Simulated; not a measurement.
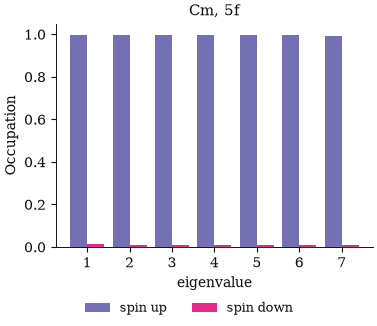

Eigenvalues of the local occupation matrix of the f shell (Löwdin-orthogonalised atomic projectors).

Calculation on CmC, space group F-43m (No. 216), 2 atoms in the cell, zincblende type; a = 4.22 Å, b = 4.22 Å, c = 4.22 Å, α = 60.00°, β = 60.00°, γ = 60.00°.

Method: DFT PBE+U, scalar-relativistic, plane waves, PAW, Ueff = 4 eV on Cm f, spin-polarised, 4×4×4 k mesh, 420 eV cutoff, Gaussian smearing of 0.05 eV.

> What configuration do these occupations show?

Counting eigenvalues over 0.6 as filled, Cm has 7 filled f states (f⁷), 7 up and 0 down; the eigenvalues sum to 7.0.

The run may have settled in a state above the lowest, so this need not be the ground state. The structure was built from a prototype or by substitution, so it need not be a known phase. The k mesh is coarse for this system. The cell is at −11 GPa in this functional. Spin-orbit coupling is left out, which matters for Cm.

The PBE+U single point behind this (2 atoms in its input) took 1.3 s (wall time) on 4 threads of Arm Neoverse V2, with a peak memory of 0.38 GiB. The host was shared, so the time is rough. The program was a development build.
